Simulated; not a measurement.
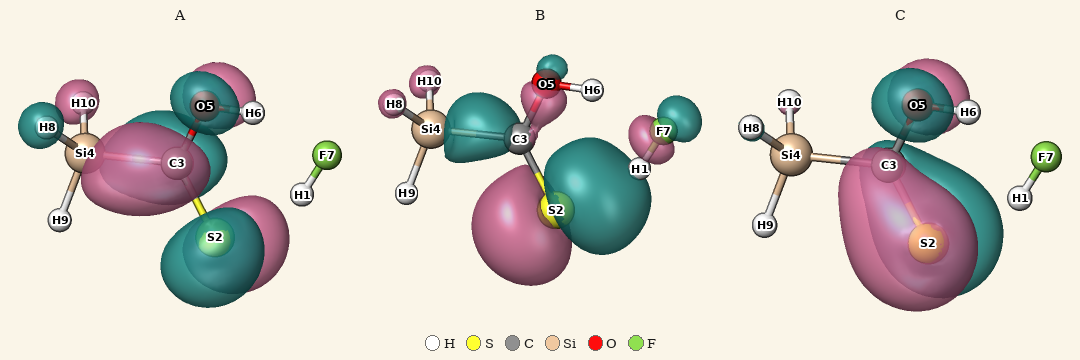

*HF···CH4OSSi. Three frontier orbitals at ±0.1 Å⁻³ᐟ² (teal and pink are the two phases), in no order.*

The product side of a reaction path; geometry: PBE0-D4/def2-TZVP.

These are results of RKS PBE0-D4/def2-TZVPP, not measurements.

```json
{"atom": "H", "x (Å)": "1.3998", "y (Å)": "1.6250", "z (Å)": "-1.6205"}
{"atom": "S", "x (Å)": "1.6791", "y (Å)": "-0.0771", "z (Å)": "-0.5394"}
{"atom": "C", "x (Å)": "0.1168", "y (Å)": "-0.0249", "z (Å)": "-0.0295"}
{"atom": "Si", "x (Å)": "-0.5902", "y (Å)": "-1.3494", "z (Å)": "1.1467"}
{"atom": "O", "x (Å)": "-0.7605", "y (Å)": "0.8932", "z (Å)": "-0.3603"}
{"atom": "H", "x (Å)": "-0.3616", "y (Å)": "1.5644", "z (Å)": "-0.9652"}
{"atom": "F", "x (Å)": "0.8320", "y (Å)": "2.3445", "z (Å)": "-1.9212"}
{"atom": "H", "x (Å)": "-1.0103", "y (Å)": "-0.6631", "z (Å)": "2.3932"}
{"atom": "H", "x (Å)": "0.4634", "y (Å)": "-2.3508", "z (Å)": "1.4111"}
{"atom": "H", "x (Å)": "-1.7685", "y (Å)": "-1.9618", "z (Å)": "0.4852"}
```

Q: Which picture is the HOMO−1, the HOMO and the LUMO?

A: C is the HOMO−1 (−8.39 eV). By Hirshfeld shares it lies mainly on S2 (about 65 %), O5 (about 15 %) and C3 (about 15 %). B is the HOMO (−7.56 eV). It lies mainly on S2 (about 70 %) and C3 (about 10 %); largely a lone pair of S2. A is the LUMO (−2.37 eV). By Hirshfeld shares it lies mainly on C3 (about 35 %), S2 (about 35 %), O5 (about 15 %) and Si4 (about 10 %); π-antibonding (π*) across C3–S2.

Q: What is the HOMO–LUMO gap?

A: 5.19 eV between the orbital energies.

Timing: the PBE0-D4/def2-TZVPP run behind this (10 atoms in its input) took 3.3 s of wall time on 4 threads of Arm Neoverse V1. The command was `dft run in.yaml --threads 4 --pin off --events-out ev --progress --plain --max-ram 9574MiB`. The host was shared, and the program was a development build.
